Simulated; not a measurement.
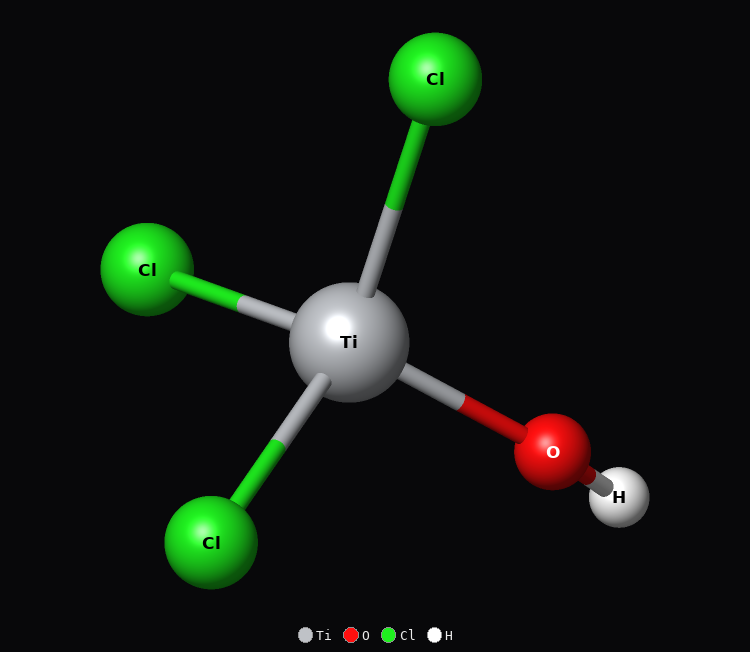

The species is neutral and a spin singlet. Harmonic vibrations computed with RKS PBE0-D4/def2-TZVP at a stationary point of the same level.

### Is this a minimum or a saddle point?

A first-order saddle point: one imaginary frequency, 73i cm⁻¹.

### How many vibrational modes are there, and where do they lie?

12 modes: 73i, 117, 125, 139, 162, 199, 247, 413, 501, 505, 840, 3939 cm⁻¹.

Timing: the PBE0-D4/def2-TZVP vibrational analysis behind this (6 atoms in its input) took 15 s of wall time on one NVIDIA H100 GPU, with 11 threads of AMD EPYC 7R13. The host was shared with other jobs. The program was a development build.
